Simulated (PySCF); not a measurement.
AlC (quartet)

```yaml
atoms:
  - { symbol: Al, position_ang: [0.0000, 0.0000, -0.6061] }
  - { symbol: C, position_ang: [0.0000, 0.0000, 1.3629] }
```

Theory: PBE0/x2c-TZVPPall, spin-free X2C-1e, Gaussian nucleus, at a bond length of 1.969 Å (PySCF 2.14.0).

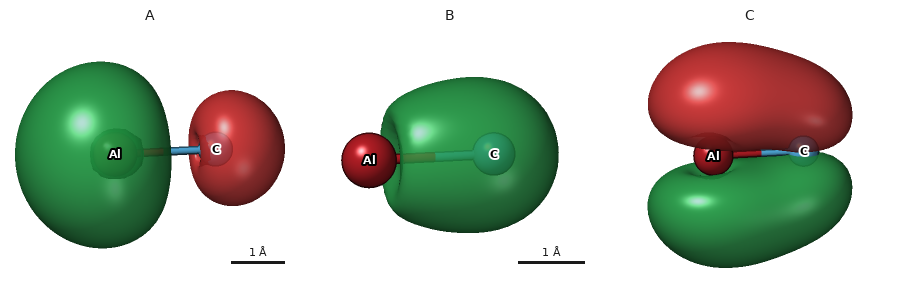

Figure 1. Three frontier β-spin orbitals, each drawn at the value that holds 80 % of its norm (green and red are the two phases), in no order; of a degenerate pair one member is drawn.

Q: Name the orbitals and rank them from lowest to highest energy.

A: Orbital B: σ, occupied in this spin, −13.49 eV; mainly on C (70 %).
Orbital A: σ, occupied in this spin, −7.43 eV; mainly on Al (80 %).
Orbital C: π, empty in this spin, −2.65 eV; bonding, with no node between the atoms.

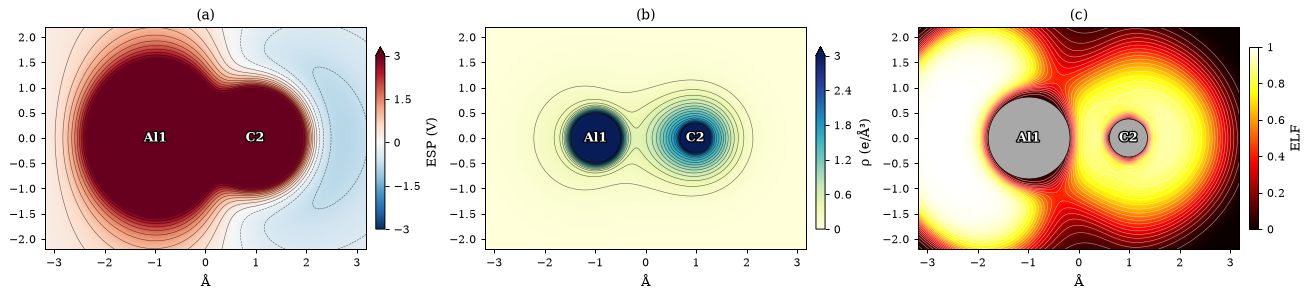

Figure 2. (a) molecular electrostatic potential; (b) electron density; (c) electron localisation function on a plane that holds the molecular axis. Grey discs cover the atomic cores in the ELF map.

Q: What do the fields say about this system?

A: Atoms in the plane: Al and C.
C–Al (1.97 Å): the density is about 0.58 e/Å³ at the midpoint; the ELF peaks at about 0.90 in the valence shell of C, 0.7 Å from its nucleus, and is about 0.70 at the midpoint.
The ELF also peaks beside C2, away from the bonds: non-bonding electrons, paired or unpaired.
In this plane, outside the dense part of the molecule, the potential is most negative (−0.8 V) near C2.

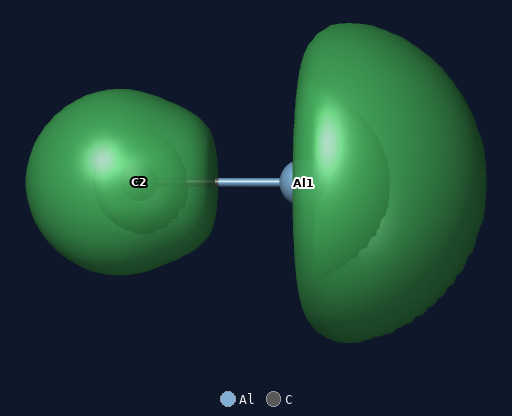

Figure 3. Isosurface of the ELF at 0.8 (green), seen from one side. Only the valence region is drawn (cores and ρ < 0.01 e/Å³ removed).

Q: Identify the bonds, lone pairs and shells in this picture.

A: At this value the surface marks out one lobe on Al, pointing away from the bonds (non-bonding electrons) and one region wrapped around C (its valence shell).

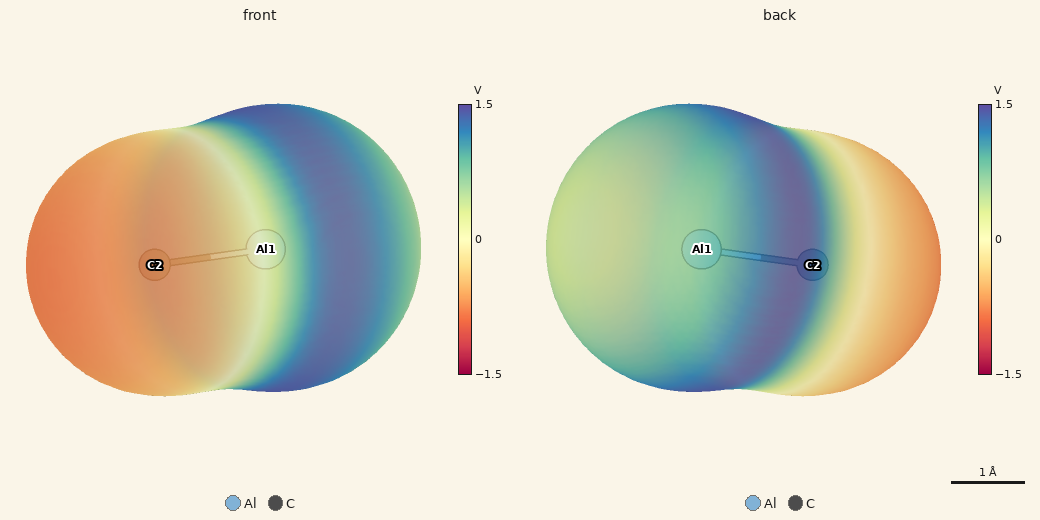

Figure 4. The electrostatic potential painted on the density surface at 0.002 e/bohr³, seen from the front and from behind; red is negative and blue positive.

Q: Describe the electrostatic potential map.

A: The most negative region (about −0.8 V, or −18 kcal/mol for a unit charge) lies over C2, the most positive (about +1.4 V, or +32 kcal/mol for a unit charge) over Al1.
